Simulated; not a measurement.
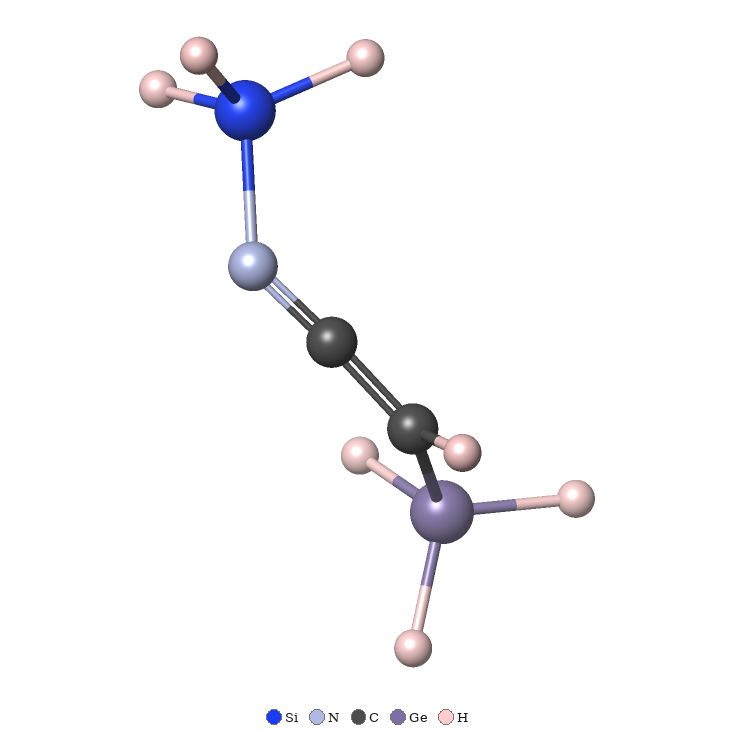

Computed geometry: PBE0-D4/def2-TZVP optimisation. No frequency run is at hand to confirm it as a minimum.

Q: What is the molecular formula?

A: C2H7GeNSi, 12 atoms: 2 carbon, 7 hydrogen, 1 germanium, 1 nitrogen and 1 silicon.

Q: How many bonds of each kind are drawn?

A: 3 Si–H, 3 Ge–H, 1 N–Si, 1 C–N, 1 C–C, 1 C–Ge, 1 C–H.

Q: Name some functional groups or characteristic bonds that it holds.

A: Among them: Si–H bond, Si–N bond.

Q: What is its SMILES?

A: [SiH3]N=C=[CH][GeH3]

The PBE0-D4/def2-TZVP relaxation behind this (12 atoms in its input) took 65 s of wall time on 4 threads of Arm Neoverse V1. The host was shared with other jobs. The program was a development build.
